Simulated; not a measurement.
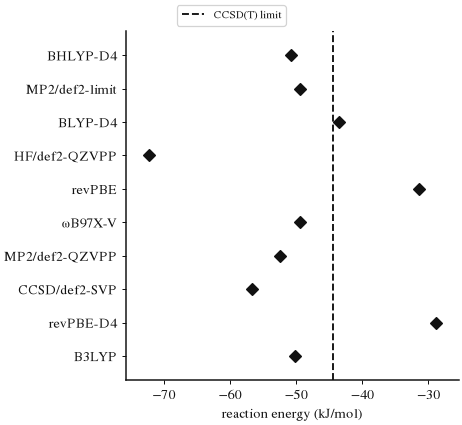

Electronic reaction energy of GaSiH₅S (S[SiH2][GaH2]) + BH₃O (BO) → GaBH₄O (B[O][GaH2]) + SiH₄S ([SiH3]S) (SMILES in brackets) at several levels (functionals in def2-TZVPP unless a basis is named), isolated molecules at PBE0-D4 triple-zeta geometries, minima by their frequencies, no zero-point or thermal terms. The line is frozen-core CCSD(T) at the basis limit (MP2 extrapolated from triple and quadruple zeta, plus CCSD(T) less MP2 in a smaller set). No dispersion term is added to revPBE and B3LYP. The distance of MP2/def2-QZVPP and CCSD/def2-SVP to the limit includes basis error. The limit lies 5.6 kJ/mol from CCSD(T)/def2-TZVPP, so the line itself is uncertain by a part of that.

Question: What range do the values span, the line included?

Answer: From −72.3 kJ/mol (HF/def2-QZVPP) to −28.8 kJ/mol (revPBE-D4).

Question: Give the values.

Answer:
```tsv
level	kJ/mol	less CCSD(T) limit
BHLYP-D4	−50.8	−6.3
MP2/def2-limit	−49.4	−5.0
BLYP-D4	−43.5	0.9
HF/def2-QZVPP	−72.3	−27.8
revPBE	−31.4	13.1
ωB97X-V	−49.4	−4.9
MP2/def2-QZVPP	−52.5	−8.0
CCSD/def2-SVP	−56.7	−12.2
revPBE-D4	−28.8	15.6
B3LYP	−50.1	−5.7
CCSD(T) limit	−44.4	0.0
```

Note: no scalar relativity up to krypton; outer-core shells are correlated without core-valence functions, which makes the correlated values less sure.
